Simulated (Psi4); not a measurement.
# C2F6O (SMILES FC(F)(F)OC(F)(F)F) at OMP2/def2-SVP (density fitting for correlation)

What is the vertical ionisation energy of C2F6O at OMP2/def2-SVP (density fitting for correlation)? 

The calculation is run with Psi4 1.11.

### Step 1. The system as given

C2F6O has 9 atoms, charge 0, and is taken as a singlet. SMILES: `FC(F)(F)OC(F)(F)F`. The coordinates come from a PBE0-D4/def2-TZVP relaxation.

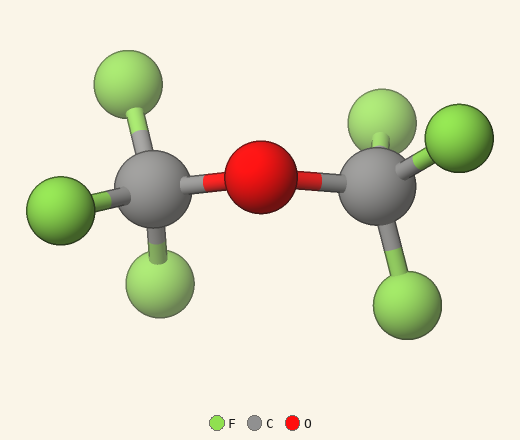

Viewed from a chosen angle; fluorine green, carbon grey, oxygen red.

### Step 2. The energy at OMP2/def2-SVP (density fitting for correlation)

Contents of calc.inp:

```
memory 2200 mb

molecule {
  0 1
  F      2.076690    -0.384510    -0.999750
  C      0.777760    -0.429490    -0.791080
  F      0.159870     0.303300    -1.706270
  F      0.367380    -1.682330    -0.915040
  O      0.570650     0.041580     0.479900
  C     -0.682950     0.436400     0.870810
  F     -0.666110     0.487120     2.186080
  F     -0.980110     1.637760     0.399820
  F     -1.623170    -0.409820     0.475530
  symmetry c1
  no_reorient
  no_com
}

set {
  puream true
  e_convergence 1e-09
  d_convergence 1e-08
  scf_type pk
  num_frozen_docc 9
}

energy_value, wavefunction = energy("omp2/def2-SVP", return_wfn=True)
print_variables()
```

Run with:

```bash
$ psi4 calc.inp calc.out -n 1
```

calc.out:

```text
[...]
  Running in c1 symmetry.
[...]
  Nuclear repulsion =  565.577163654716742
[...]
  Multiplicity = 1
[...]
  Nalpha       = 37
  Nbeta        = 37
[...]
    Number of basis functions: 126
[...]
   @RHF iter   1:  -746.39852766096794   -3.54271e-01   6.56417e-03 DIIS/ADIIS
[...]
   @RHF iter  11:  -746.66468978414400   -1.28466e-11   6.06647e-09 DIIS
[...]
    Orbital Energies [Eh]
    ---------------------
    Doubly Occupied:
       1A    -26.379850     2A    -26.379801     3A    -26.373141
       4A    -26.373120     5A    -26.372796     6A    -26.372737
       7A    -20.681302     8A    -11.614479     9A    -11.614474
      10A     -1.783083    11A     -1.765341    12A     -1.666060
      13A     -1.664815    14A     -1.660418    15A     -1.658224
      16A     -1.503807    17A     -1.064813    18A     -0.976488
      19A     -0.926777    20A     -0.903610    21A     -0.900151
      22A     -0.877028    23A     -0.869189    24A     -0.804160
      25A     -0.769821    26A     -0.761015    27A     -0.756454
      28A     -0.748911    29A     -0.716888    30A     -0.714554
      31A     -0.701953    32A     -0.701276    33A     -0.690392
      34A     -0.690135    35A     -0.688063    36A     -0.650446
[...]
  @RHF Final Energy:  -746.66468978414400
   => Energetics <=
    Nuclear Repulsion Energy =            565.5771636547167418
    One-Electron Energy =               -2163.6973392170939405
    Two-Electron Energy =                 851.4554857782331965
    Total Energy =                       -746.6646897841440023
[...]
 Multipole Moments:
 ------------------------------------------------------------------------------------
     Multipole            Electronic (a.u.)      Nuclear  (a.u.)        Total (a.u.)
 ------------------------------------------------------------------------------------
 L = 1.  Multiply by 2.5417464519 to convert [e a0] to [Debye]
 Dipole X            :          1.6033813           -1.6156969           -0.0123157
 Dipole Y            :          0.1166739           -0.1175788           -0.0009049
 Dipole Z            :          1.3485263           -1.3588832           -0.0103569
 Magnitude           :                                                    0.0161170
[...]
	Warning: cc_lambda option is changed to TRUE
	For this residual convergence, default PCG convergence is:     1.00e-07
[...]
	DF-MP2 Total Energy (a.u.)         :  -748.19203406653685
[...]
	DF-MP2 Total Energy (a.u.)         :  -748.21050578652250
[...]
	DF-OMP2 Total Energy (a.u.)        :  -748.21050578650625
[...]
```

Wall time 2.2 min (1 thread of Intel Xeon Platinum 8259CL at 2.50GHz (Skylake/Cascade Lake), shared host); peak memory 0.66 GiB.

### Step 3. The doublet cation, same level

Contents of c2f6o.py:

```python
import psi4

psi4.set_memory(2200000000)
psi4.set_num_threads(1)
psi4.set_output_file('run.log', False)

m = psi4.geometry("""
1 2
F
C 1 1.316353
F 2 1.325271 1 109.37212
F 2 1.324155 1 108.863 3 118.15635
O 2 1.371201 1 106.5134 4 120.23872
C 5 1.371206 2 120.08309 1 163.3939
F 6 1.316355 5 106.51393 2 163.3853
F 6 1.324161 7 108.8632 5 -120.23865
F 6 1.325273 7 109.37174 8 -118.15587
symmetry c1
""")

options = {'basis': 'def2-SVP', 'reference': 'uhf', 'puream': True, 'e_convergence': 1e-09, 'd_convergence': 1e-08, 'scf_type': 'pk', 'num_frozen_docc': 9, 'maxiter': 100}
psi4.set_options(options)

E, wfn = psi4.energy('omp2', molecule=m, return_wfn=True)
print('E =', round(E, 9))
for k, v in sorted(psi4.core.scalar_variables().items()):
    print(f'{k:45s} {v:18.10f}')
```

Run with:

```bash
$ python c2f6o.py
```

run.log, cut to the lines that bear on the results:

```text
[...]
  Running in c1 symmetry.
[...]
  Nuclear repulsion =  565.577128226668492
[...]
  Multiplicity = 2
[...]
  Nalpha       = 37
  Nbeta        = 36
[...]
    Number of basis functions: 126
[...]
   @UHF iter   1:  -745.77603566638254    2.68220e-01   7.35032e-03 ADIIS/DIIS
[...]
   @UHF iter  16:  -746.15586357442317   -9.54969e-12   8.66265e-09 DIIS
[...]
   @S^2 Observed:                7.583435859E-01
[...]
  @UHF Final Energy:  -746.15586357442317
   => Energetics <=
    Nuclear Repulsion Energy =            565.5771282266684921
    One-Electron Energy =               -2143.7749897278499702
    Two-Electron Energy =                 832.0419979267583130
    Total Energy =                       -746.1558635744231651
  UHF NO Occupations:
  HONO-2 :   35  A 1.9990819
  HONO-1 :   36  A 1.9979796
[...]
 Multipole Moments:
 ------------------------------------------------------------------------------------
     Multipole            Electronic (a.u.)      Nuclear  (a.u.)        Total (a.u.)
 ------------------------------------------------------------------------------------
 L = 1.  Multiply by 2.5417464519 to convert [e a0] to [Debye]
 Dipole X            :          0.0146888           -0.3404847           -0.3257959
 Dipole Y            :         -0.0179605            0.4161673            0.3982068
 Dipole Z            :          0.0200678           -0.4649380           -0.4448701
 Magnitude           :                                                    0.6801625
[...]
	Warning: cc_lambda option is changed to TRUE
	For this residual convergence, default PCG convergence is:     1.00e-07
[...]
	DF-SCS-MP2 Total Energy (a.u.)     :  -747.59084662114185
	DF-SOS-MP2 Total Energy (a.u.)     :  -747.55878980317448
[...]
	DF-SCS-OMP2 Total Energy (a.u.)    :  -747.61596314655549
	DF-SOS-OMP2 Total Energy (a.u.)    :  -747.46202280503576
	DF-SCS(N)-OMP2 Total Energy (a.u.) :  -746.89411012680068
[...]
	DF-OMP2 Total Energy (a.u.)        :  -747.69372422001686
[...]
```

It took 15 min on 1 thread of Intel Xeon Platinum 8259CL at 2.50GHz (Skylake/Cascade Lake), shared host; peak memory 0.93 GiB.

### Step 4. Summary of results

Level: OMP2/def2-SVP (density fitting for correlation), 9 core orbitals frozen.

| quantity | value |
| --- | --- |
| singlet C2F6O: total energy | -748.21051 Eh |
| singlet C2F6O: HOMO energy (Hartree–Fock orbitals) | -16.81 eV |
| singlet C2F6O: LUMO energy (Hartree–Fock orbitals) | 9.09 eV |
| singlet C2F6O: HOMO–LUMO gap (Hartree–Fock orbitals) | 25.90 eV |
| singlet C2F6O: correlation energy (9 core orbitals frozen) | -1545.8 mEh |
| doublet cation: total energy | -747.69372 Eh |
| doublet cation: HOMO energy (Hartree–Fock orbitals) (highest over α and β) | -25.18 eV |
| doublet cation: LUMO energy (Hartree–Fock orbitals) (lowest over α and β) | -11.09 eV |
| doublet cation: correlation energy (9 core orbitals frozen) | -1537.9 mEh |
| doublet cation: ⟨S²⟩ of the reference determinant | 0.758 |
| vertical ionisation energy (to the doublet cation) | 14.062 eV |

Removing an electron at fixed nuclei costs 14.06 eV (324 kcal/mol).
